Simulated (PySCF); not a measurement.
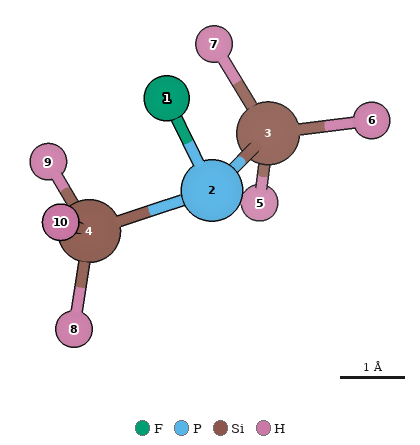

Fig. 1: The structure as given in the input (ball-and-stick view, seen at a tilt; atoms are numbered from 1 in the order of the input).

**NMR shielding calculation of Si₂PH₆F**

System: Si₂PH₆F.
Method: GIAO PBE0/pcSseg-1 NMR shielding, non-relativistic, gas phase (PySCF 2.14.0).

The geometry comes from this level: GFN2-xTB, normal-mode sample at 600 K. It belongs to a series of runs on one base structure; here: normal-mode sample 3 at 600 K. Figures and captions count atoms from 1; the log counts them from 0 in places.

### Log
```
coarse grid: 9680 points
cycle   1  E = -1023.1329186497  dE = -1.277e-01  |g| = 5.233e-01  |ddm| = 2.759e+00
cycle   2  E = -1023.0076862319  dE =  1.252e-01  |g| = 1.013e+00  |ddm| = 1.155e+00
cycle   3  E = -1023.1841764789  dE = -1.765e-01  |g| = 4.858e-02  |ddm| = 7.789e-01
cycle   4  E = -1023.1845778098  dE = -4.013e-04  |g| = 2.432e-02  |ddm| = 9.434e-02
cycle   5  E = -1023.1847516049  dE = -1.738e-04  |g| = 5.561e-03  |ddm| = 4.081e-02
cycle   6  E = -1023.1847594710  dE = -7.866e-06  |g| = 6.371e-04  |ddm| = 8.795e-03
final grid: 79616 points
cycle   7  E = -1023.2131987695  dE = -1.241e-05  |g| = 2.160e-03  |ddm| = 1.302e-02
cycle   8  E = -1023.2131987212  dE =  4.836e-08  |g| = 1.975e-03  |ddm| = 4.028e-03
cycle   9  E = -1023.2131994060  dE = -6.848e-07  |g| = 5.970e-04  |ddm| = 2.292e-03
cycle  10  E = -1023.2131994607  dE = -5.471e-08  |g| = 1.474e-04  |ddm| = 4.837e-04
cycle  11  E = -1023.2131994650  dE = -4.323e-09  |g| = 2.915e-05  |ddm| = 1.834e-04
cycle  12  E = -1023.2131994653  dE = -2.906e-10  |g| = 5.513e-06  |ddm| = 5.851e-05
```

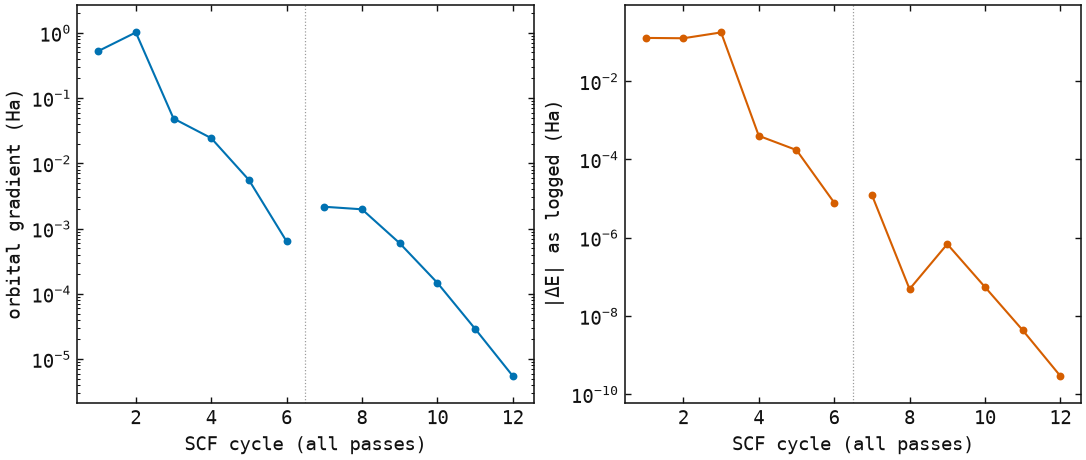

Fig. 2: Convergence of the self-consistent field: orbital gradient and size of the energy change against the SCF cycle. The dotted line marks the change from a coarse to the final integration grid. The first 6 cycles use a coarse grid, the final grid takes over at cycle 7, and the field converges after 12 cycles in all.

```
converged SCF energy = -1023.2131994653

GIAO shielding tensors (ppm)
atom      isotropic    diamagn.    paramagn.     s11        s22        s33       span
  0 F      490.872     475.884      14.987    394.116    416.300    662.199    268.083
  1 P      139.278     966.063    -826.785   -288.366     29.343    676.858    965.224
  2 Si     389.766     878.157    -488.391    349.635    396.721    422.940     73.305
  3 Si     420.611     879.144    -458.534    382.556    423.448    455.828     73.271
  4 H       25.717      27.441      -1.724     22.541     24.808     29.801      7.260
  5 H       23.694      24.785      -1.091     20.425     22.503     28.155      7.729
  6 H       24.112      25.804      -1.692     21.608     22.956     27.772      6.165
  7 H       25.246      26.191      -0.944     22.634     22.945     30.159      7.525
  8 H       26.699      28.570      -1.871     23.278     25.213     31.607      8.329
  9 H       24.508      25.905      -1.396     21.200     23.927     28.398      7.197
```

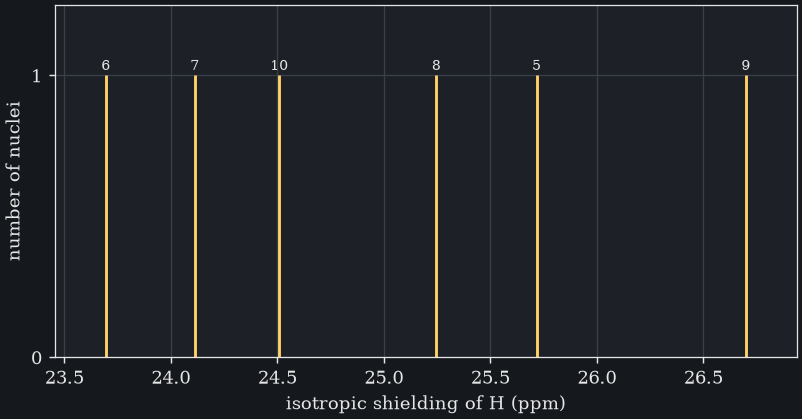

Fig. 3: Isotropic shieldings of the hydrogen nuclei in this fixed geometry, labelled by atom number; shielding grows to the right, so chemical shift grows to the left. The least shielded is H6 (23.7 ppm), the most shielded H9 (26.7 ppm).

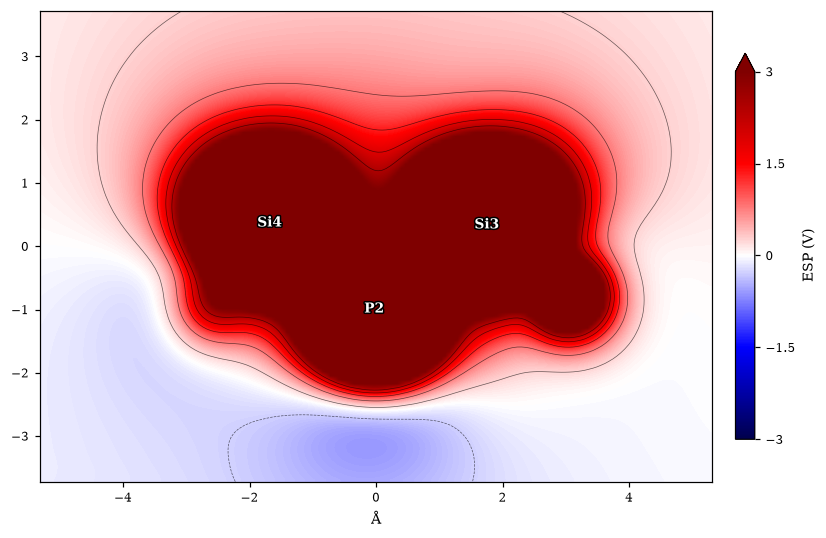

Fig. 4: Electrostatic potential on the plane of atoms Si3, P2 and Si4. The plane passes through P and Si nuclei.

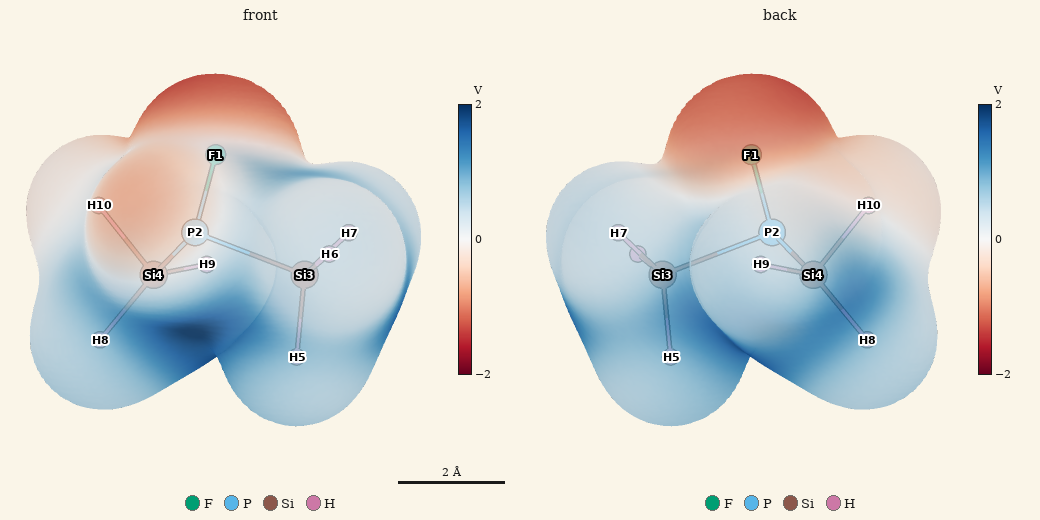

Fig. 5: The electrostatic potential painted on the density surface at 0.002 e/bohr³, seen at a tilt and from behind; red is negative and blue positive. Its dipole moment is 2.87 D.

This output came from the following input.

### Input
```
{"job": {"kind": "nmr", "xc": "PBE0", "basis": "pcSseg-1"}, "charge": 0, "multiplicity": 1}
F      0.303463    -2.056983     0.314325
P     -0.065165    -0.576736     1.143602
Si    -1.756301     0.027178    -0.162084
Si     1.643030     0.332299     0.211001
H     -1.656206     1.591299    -0.271345
H     -3.112222    -0.439506     0.778348
H     -1.544270    -0.815651    -1.591113
H      2.262952     1.646974     0.866423
H      1.599408     0.067965    -1.252917
H      2.535826    -0.876117     0.946399
```

The first line tells a small driver script what to run in PySCF; the rest is the geometry in Å.

Launch command:
```bash
OMP_NUM_THREADS=1 python <driver script> task.json out
```

### Summary

| quantity | value |
| --- | --- |
| outcome | converged |
| total energy | −1023.213199 hartree |
| HOMO | −7.35 eV |
| LUMO | −1.70 eV |
| dipole moment | 2.87 D |
| isotropic shielding, F | 490.9 ppm |
| isotropic shielding, P | 139.3 ppm |
| isotropic shielding, Si | 389.8 to 420.6 ppm |
| isotropic shielding, H | 23.7 to 26.7 ppm |
| hardware | 1 CPU thread, shared host |
| wall time | 21 s |
| peak memory | 0.56 GiB |

Hardware: one thread of Arm Neoverse N1. The machine was shared with other jobs.
